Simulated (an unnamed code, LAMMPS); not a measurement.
# A ladder of settings on amorphous polyacrylonitrile (as short chains C35N11H39) at 300 K (170 atoms), part 3 of 3

One fixed geometry of amorphous polyacrylonitrile (as short chains C35N11H39) at 300 K (170 atoms) is solved on a ladder of settings. A setting counts as converged where the r.m.s. difference of forces stays under 1 % of the r.m.s. force.

unnamed code; Kohn-Sham DFT, PBE+D3(BJ), PAW (set soft_2), plane waves.

The cell: 70 C, 22 N and 78 H. The network of contacts between molecules at the start is that of the classical potential that made the cell. The density was typed from a rule of thumb and may lie off the real one at this temperature. Sampling is at Γ alone, for a cell whose shortest periodic width is 12 Å.

So far. Step 6 (Cutoff 600 eV): Forces differ from the reference by 5.3 meV/Å r.m.s., 0.55 % of their size, within a tolerance of 1 %; the energy by -3.2 meV/atom and the pressure by -0.023 GPa. Step 7 (Functional HSE06+D3(BJ)): Forces differ from the reference by 448 meV/Å r.m.s., 46 % of their size; the pressure by -2.7 GPa and the gap by +1.4 eV. It took 2.5 min and 21 cycles; the reference's time can't be set against it, since the two runs asked for unlike analyses.

## (9) The reference in detail

With the settings judged, the reference run is read for its physics.

Neighbours are counted within 1.34 Å (H-C), 1.85 Å (C-C), 1.62 Å (C-N).

Length of the force by element and coordination:

| element | coordination | atoms | mean length of the force (eV/Å) | spread | least | most |
| --- | --- | --- | --- | --- | --- | --- |
| C | all | 70 | 1.87 | 1.02 | 0.202 | 4.92 |
| C | 2 | 22 | 1.74 | 1.00 | 0.202 | 3.88 |
| C | 4 | 48 | 1.93 | 1.02 | 0.371 | 4.92 |
| H | all | 78 | 1.03 | 0.598 | 0.303 | 3.47 |
| N | all | 22 | 1.24 | 0.831 | 0.270 | 3.21 |

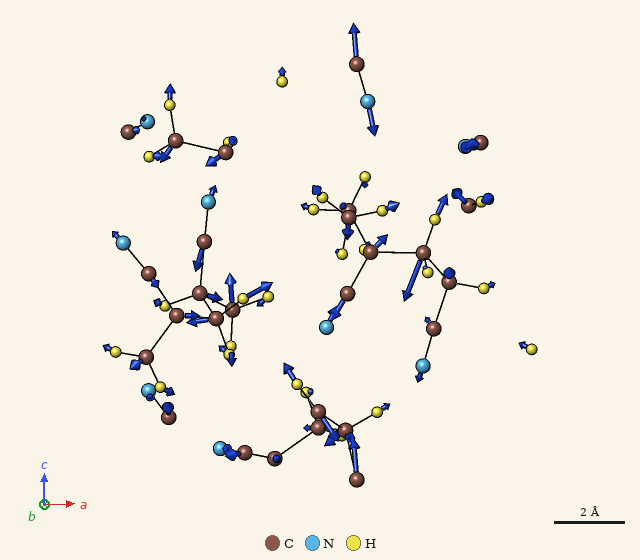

Forces as arrows; the longest in the cell is 4.92 eV/Å. Drawn is a slice 4 Å thick, seen along the normal of the ac plane. Bonds to atoms that aren't drawn are left out.

Intrinsic-atomic-orbital charges by element and coordination:

| element | coordination | atoms | mean charge (e) | spread | least | most |
| --- | --- | --- | --- | --- | --- | --- |
| C | all | 70 | -0.134 | 0.208 | -0.526 | 0.183 |
| C | 2 | 22 | 0.149 | 0.0138 | 0.128 | 0.183 |
| C | 4 | 48 | -0.264 | 0.0967 | -0.526 | -0.165 |
| H | all | 78 | 0.194 | 0.0201 | 0.143 | 0.243 |
| N | all | 22 | -0.262 | 0.02 | -0.311 | -0.232 |

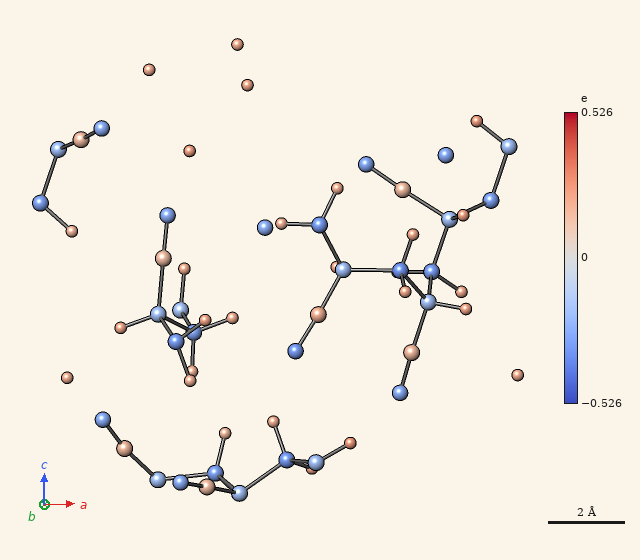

Atoms coloured by intrinsic-atomic-orbital charge. Drawn is a slice 4 Å thick, seen along the normal of the ac plane. Bonds to atoms that aren't drawn are left out.

States in the cell by windows of 1 eV, zero at the Fermi level; the larger projections on atomic orbitals stand beside the total:

| from (eV) | to (eV) | total | C p | N p | H s | C s |
| --- | --- | --- | --- | --- | --- | --- |
| -10 | -9 | 23.5 | 10.2 | 0.0 | 4.3 | 8.2 |
| -9 | -8 | 10.3 | 4.7 | 0.0 | 1.9 | 3.4 |
| -8 | -7 | 9.6 | 5.6 | 0.1 | 1.9 | 1.7 |
| -7 | -6 | 21.4 | 15.5 | 0.2 | 3.3 | 1.7 |
| -6 | -5 | 27.5 | 20.7 | 0.5 | 3.8 | 1.8 |
| -5 | -4 | 26.0 | 18.7 | 0.9 | 4.3 | 1.5 |
| -4 | -3 | 46.3 | 29.6 | 3.9 | 9.2 | 2.2 |
| -3 | -2 | 58.8 | 28.4 | 14.1 | 10.4 | 1.6 |
| -2 | -1 | 89.9 | 36.1 | 37.2 | 7.9 | 0.8 |
| -1 | 0 | 50.6 | 24.3 | 18.8 | 5.9 | 0.4 |
| 0 | 1 | 1.9 | 1.0 | 0.6 | 0.2 | 0.0 |
| 1 | 5 | 0.0 | 0.0 | 0.0 | 0.0 | 0.0 |

With fixed occupations the program's Fermi level is the highest filled level; weight inside the gap is the broadening of levels at its edges.

Between -17 and -10 eV lie 102 more states.

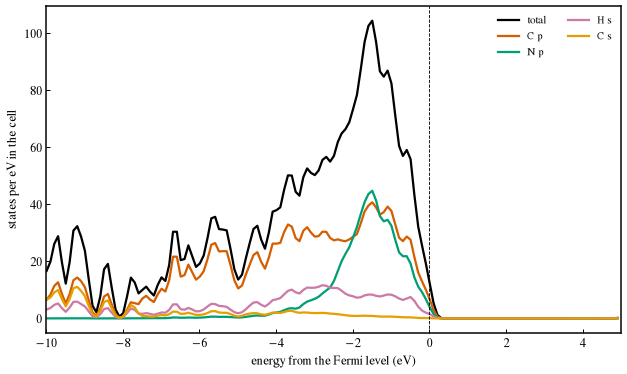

Total and projected density of states, with the broadening of the input.

The levels nearest the highest filled one (over half full), pooled over k-points and spins:

| level less the highest filled one (eV) | occupation |
| --- | --- |
| -0.428 | 2 |
| -0.318 | 2 |
| -0.267 | 2 |
| -0.210 | 2 |
| -0.115 | 2 |
| 0 | 2 |
| 5.21 | 0 |
| 5.48 | 0 |
| 5.59 | 0 |
| 5.67 | 0 |
| 5.69 | 0 |
| 5.71 | 0 |

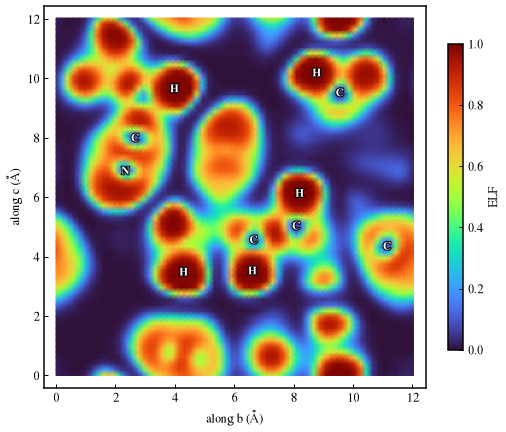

ELF in the bc plane at fractional x = 0.297, with atoms of C and H and N within 0.2 Å of it. It is the smooth field of the valence electrons, not physical close to the nuclei.

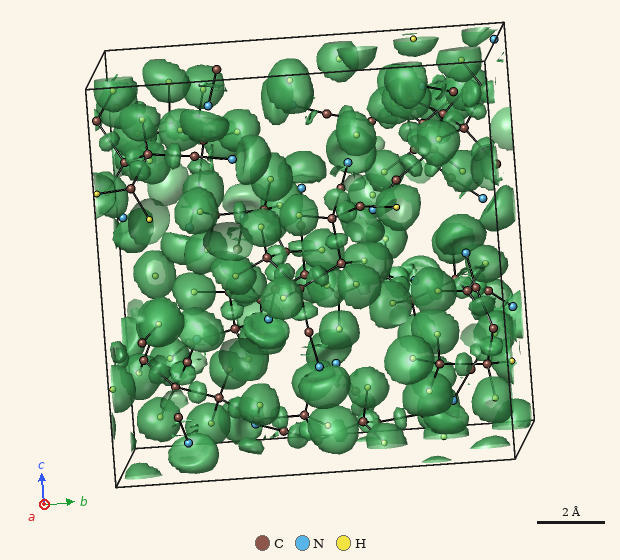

Surface of ELF = 0.85. Bonds to atoms that aren't drawn are left out.

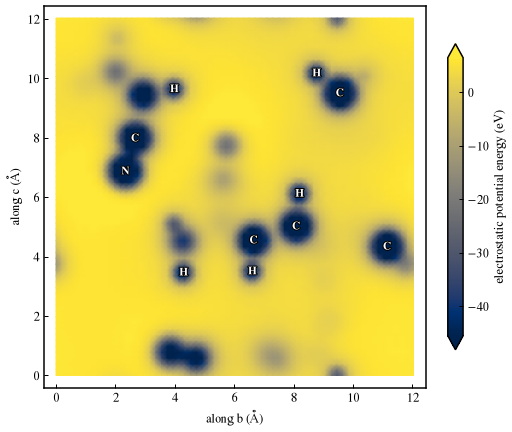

Electrostatic potential energy in the bc plane at fractional x = 0.297, with atoms of C and H and N within 0.2 Å of it. With pseudopotentials it is smooth inside the atoms' cores, unlike the true potential.

Mean intrinsic-atomic-orbital charges: C -0.13, H +0.19, N -0.26 e.

## (10) Structure statistics

Bonds and neighbours are counted at the geometry of the runs.

Density 1.17 g/cm³, 10.25 Å³ an atom.

g(r), total and by pair (bins of 0.2 Å):

| r (Å) | total | H-H | H-C | H-N | C-C | C-N | N-N |
| --- | --- | --- | --- | --- | --- | --- | --- |
| 1.00 | 1.91 | 0.00 | 5.05 | 0.00 | 0.00 | 0.00 | 0.00 |
| 1.20 | 2.02 | 0.00 | 3.30 | 0.00 | 0.00 | 7.25 | 0.00 |
| 1.40 | 0.72 | 0.00 | 0.00 | 0.00 | 4.25 | 0.00 | 0.00 |
| 1.60 | 0.83 | 0.50 | 0.00 | 0.00 | 4.25 | 0.00 | 0.00 |
| 1.80 | 0.43 | 2.05 | 0.00 | 0.00 | 0.00 | 0.00 | 0.00 |
| 2.00 | 0.62 | 0.39 | 1.42 | 0.00 | 0.00 | 0.00 | 0.00 |
| 2.20 | 1.50 | 1.21 | 3.21 | 0.24 | 0.05 | 0.00 | 0.00 |
| 2.40 | 1.04 | 1.70 | 0.51 | 0.96 | 2.19 | 0.00 | 0.00 |
| 2.60 | 1.54 | 1.67 | 1.46 | 1.56 | 1.71 | 1.45 | 0.00 |
| 2.80 | 0.93 | 0.76 | 1.43 | 1.45 | 0.26 | 0.11 | 0.00 |
| 3.00 | 1.01 | 1.36 | 0.90 | 1.65 | 0.81 | 0.40 | 0.32 |
| 3.20 | 0.93 | 0.76 | 0.84 | 1.89 | 0.70 | 0.91 | 0.82 |
| 3.40 | 1.21 | 0.85 | 1.14 | 1.65 | 0.45 | 2.77 | 1.96 |
| 3.60 | 0.84 | 0.79 | 0.62 | 1.02 | 0.43 | 2.04 | 1.78 |
| 3.80 | 0.83 | 0.97 | 0.64 | 0.87 | 0.70 | 1.34 | 1.18 |
| 4.00 | 0.79 | 0.53 | 0.75 | 0.76 | 0.91 | 1.35 | 0.53 |
| 4.20 | 0.85 | 0.69 | 0.88 | 0.66 | 0.99 | 1.07 | 0.80 |
| 4.40 | 0.95 | 1.00 | 0.73 | 1.40 | 1.00 | 1.11 | 0.44 |
| 4.60 | 1.04 | 1.15 | 1.03 | 0.97 | 0.91 | 1.10 | 1.36 |
| 4.80 | 0.94 | 1.02 | 0.90 | 1.05 | 0.85 | 0.96 | 1.12 |
| 5.00 | 0.97 | 0.88 | 1.00 | 1.08 | 0.96 | 0.95 | 0.80 |
| 5.20 | 1.00 | 1.10 | 0.96 | 0.99 | 1.11 | 0.82 | 0.74 |
| 5.40 | 1.07 | 1.20 | 1.06 | 0.94 | 1.17 | 0.83 | 1.09 |
| 5.60 | 1.02 | 0.99 | 1.03 | 1.11 | 0.99 | 0.98 | 1.01 |
| 5.80 | 0.98 | 0.85 | 1.07 | 0.82 | 1.03 | 0.99 | 0.76 |

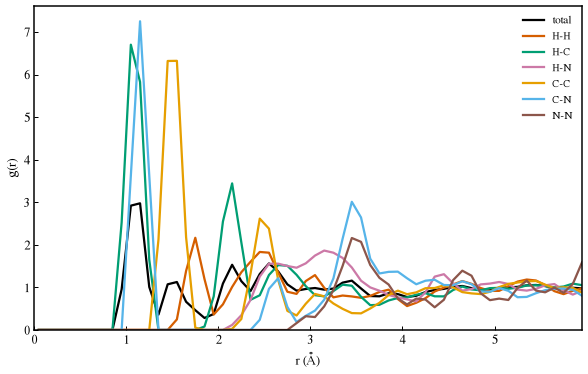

Pair distribution functions, lightly smoothed.

Bonds by pair of elements; cutoffs follow the first minimum of g(r), held within bounds set by covalent radii, and pairs that aren't listed don't count as bonded:

| pair A-B | cutoff (Å) | bonds | mean length (Å) | spread (Å) | shortest (Å) | B about A | A about B |
| --- | --- | --- | --- | --- | --- | --- | --- |
| H-C | 1.34 | 78 | 1.09 | 0.031 | 1.01 | 1 | 1.11 |
| C-C | 1.85 | 68 | 1.51 | 0.045 | 1.41 | 1.94 | 1.94 |
| C-N | 1.62 | 22 | 1.16 | 0.013 | 1.14 | 0.314 | 1 |

How many atoms have how many bonded neighbours:

| element | mean | 1 | 2 | 4 |
| --- | --- | --- | --- | --- |
| C | 3.37 | 0 | 22 | 48 |
| H | 1 | 78 | 0 | 0 |
| N | 1 | 22 | 0 | 0 |

Bond angles, per cent of each kind in bins of 5°:

| angle (°) | C-C-H | C-C-C | H-C-H | C-C-N |
| --- | --- | --- | --- | --- |
| 95–100 | 0.6 | 0.0 | 2.9 | 0.0 |
| 100–105 | 18.1 | 5.7 | 29.4 | 0.0 |
| 105–110 | 44.6 | 30.7 | 47.1 | 0.0 |
| 110–115 | 30.7 | 44.3 | 14.7 | 0.0 |
| 115–120 | 5.4 | 17.0 | 5.9 | 0.0 |
| 120–125 | 0.6 | 2.3 | 0.0 | 0.0 |
| 125–130 | 0.0 | 0.0 | 0.0 | 0.0 |
| 130–135 | 0.0 | 0.0 | 0.0 | 0.0 |
| 135–140 | 0.0 | 0.0 | 0.0 | 0.0 |
| 140–145 | 0.0 | 0.0 | 0.0 | 0.0 |
| 145–150 | 0.0 | 0.0 | 0.0 | 0.0 |
| 150–155 | 0.0 | 0.0 | 0.0 | 0.0 |
| 155–160 | 0.0 | 0.0 | 0.0 | 0.0 |
| 160–165 | 0.0 | 0.0 | 0.0 | 0.0 |
| 165–170 | 0.0 | 0.0 | 0.0 | 4.5 |
| 170–175 | 0.0 | 0.0 | 0.0 | 77.3 |
| 175–180 | 0.0 | 0.0 | 0.0 | 18.2 |

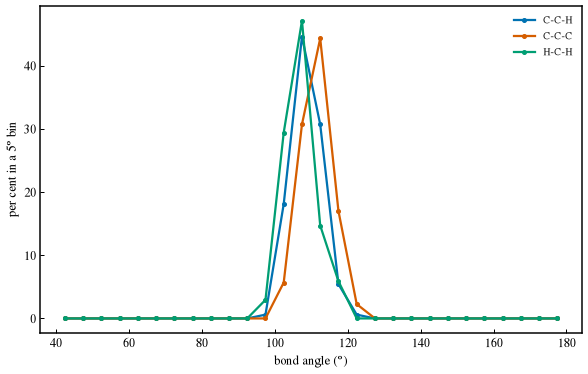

Distributions of the most common bond angles.

Bond angles (no mean is given where the spread exceeds 20°):

| angle | count | mean (°) | spread (°) |
| --- | --- | --- | --- |
| C-C-H | 166 | 109 | 4 |
| C-C-C | 88 | 111 | 4.3 |
| H-C-H | 34 | 107 | 4 |
| C-C-N | 22 | 173 | 2.6 |

Bond length by coordination (bonds to H left out):

| element | coordination | atoms | mean bond length (Å) |
| --- | --- | --- | --- |
| C | 2 | 22 | 1.31 |
| C | 4 | 48 | 1.52 |

By these cutoffs 69 % of C atoms have 4, all H atoms have 1 and all N atoms have 1 bonded neighbour. The C-C-H angle averages 109° with a spread of 4°.

Local excerpt of 12 atoms (numbers count through the whole input) about C91, which bears the longest force; x, y, z are measured from there.

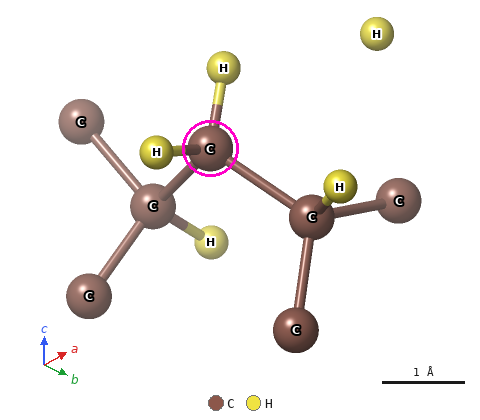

The atoms of the table, within 2.6 Å (arrows a, b, c point along x, y, z); some may hide others; the central atom is ringed.

| atom | x | y | z | distance (Å) | bonds | intrinsic-atomic-orbital charge (e) | Fx | Fy | Fz (eV/Å) |
| --- | --- | --- | --- | --- | --- | --- | --- | --- | --- |
| C91 | 0.00 | 0.00 | 0.00 | 0.00 | 4 | -0.33 | -1.80 | 0.18 | -4.57 |
| H138 | 0.33 | -0.09 | 0.97 | 1.03 | 1 | 0.21 | 1.08 | 0.10 | 2.26 |
| H139 | 0.06 | -0.98 | -0.48 | 1.10 | 1 | 0.20 | -0.15 | -0.15 | 0.28 |
| C92 | 0.81 | 0.95 | -0.93 | 1.56 | 4 | -0.18 | -0.07 | -1.39 | 1.28 |
| C88 | -1.49 | 0.48 | -0.01 | 1.57 | 4 | -0.19 | 1.32 | -0.02 | 1.35 |
| H140 | 1.78 | 0.49 | -1.08 | 2.14 | 1 | 0.21 | 0.70 | -0.23 | 0.35 |
| H137 | -1.59 | 1.57 | -0.03 | 2.24 | 1 | 0.20 | 0.22 | 0.00 | 0.34 |
| C89 | -2.19 | 0.05 | -1.17 | 2.48 | 2 | 0.18 | -1.42 | -0.72 | -2.19 |
| C95 | 0.99 | 2.27 | -0.24 | 2.48 | 4 | -0.31 | 1.90 | 1.12 | -1.92 |
| C87 | -2.17 | -0.10 | 1.24 | 2.50 | 4 | -0.31 | -0.40 | 0.69 | 0.31 |
| H143 | 1.76 | 1.15 | 1.37 | 2.51 | 1 | 0.23 | 0.78 | -2.55 | 0.62 |
| C93 | 0.38 | 1.10 | -2.29 | 2.57 | 2 | 0.15 | -0.43 | 0.08 | 0.61 |

The column of bonds counts only the pairs H-C within 1.34 Å, C-C within 1.85 Å, C-N within 1.62 Å; other neighbours, such as metal atoms beside each other in a compound, aren't counted, and periodic images can show an atom twice.

## (11) Outcome

```yaml
free_energy_per_atom: -160.2926 eV/atom
pressure: 2.624 GPa
r_m_s_force_component: 0.9666 eV/Å
spacing_of_highest_filled_and_lowest_empty_level: 5.208 eV
wall_time_of_the_5_dft_runs: 5.3 min
```

**Reading.** Tightening the reference moves its forces by 0.55 % with a cutoff of 600 eV, within the tolerance. No finished run tests a denser k-mesh on its own, so convergence there is open. Of the other numerical variants, support functions high (0.68 %) stays within 1 % of the reference. Among the changes of functional, dispersion, potentials or spin set against this reference, functional HSE06+D3(BJ) moves the forces most, by 448 meV/Å r.m.s. (46 %). At 170 atoms the run with support functions high takes roughly 12 times the time of plane waves (whose run also made extra analyses, so the like-for-like ratio is larger), in 19 SCF cycles against 11. Differences between support functions and plane waves include what basis error the plane-wave run still has. The gap changes by +1.43 eV with HSE06 (besides, the parameters of the dispersion term change with the functional).

The highest filled and lowest empty levels differ by 5.21 eV (at Γ alone); a semilocal functional tends to put such gaps too low. In a disordered cell it changes from sample to sample, and tail or defect levels can set it. With the cutoffs above, 69 % of C atoms have 4, all H atoms have 1 and all N atoms have 1 bonded neighbour.

What to keep in mind: The force components of 0.97 eV/Å r.m.s. reflect the temperature of the frame as well as the gap between the generating potential and DFT, above all in bond lengths inside molecules. The pressure of 2.6 GPa is that of one thermal frame, in which the classical model's bond lengths enter as well as the volume, without the kinetic term and with the strain of bonds inside molecules.

Wall times in the study that this comes from, which may hold more runs than are used here (H39C35N11, 170 atoms), on shared hosts:

| program | run | level | k-mesh | cutoff | hardware | wall time |
| --- | --- | --- | --- | --- | --- | --- |
| unnamed code | SCF and DOS | PBE+D3(BJ) | 1×1×1 | 420 eV | 8 threads of Intel Xeon Platinum 8488C (Sapphire Rapids) | 11 s |
| unnamed code | SCF and DOS | PBE+D3(BJ), high-accuracy support functions | 1×1×1 | 420 eV | 8 threads of Intel Xeon Platinum 8488C (Sapphire Rapids) | 2.2 min |
| unnamed code | SCF and DOS | RPBE+D3(BJ) | 1×1×1 | 420 eV | 8 threads of Intel Xeon Platinum 8488C (Sapphire Rapids) | 9.4 s |
| unnamed code | SCF and DOS | PBE+D3(BJ) | 1×1×1 | 600 eV | 8 threads of Intel Xeon Platinum 8488C (Sapphire Rapids) | 15 s |
| unnamed code | SCF and DOS | HSE06+D3(BJ) | 1×1×1 | 420 eV | 8 threads of Intel Xeon Platinum 8488C (Sapphire Rapids) | 2.5 min |

[Logs are printed without paths, hosts, clocks, repeated set-up lines and the standing remarks that a program may print on its own settings, such as how far it seeks lower states.]

[Hosts, paths, dates, database ids (printed as entryN), source tags and the programs' standing remarks are cut or masked in the printed files.]
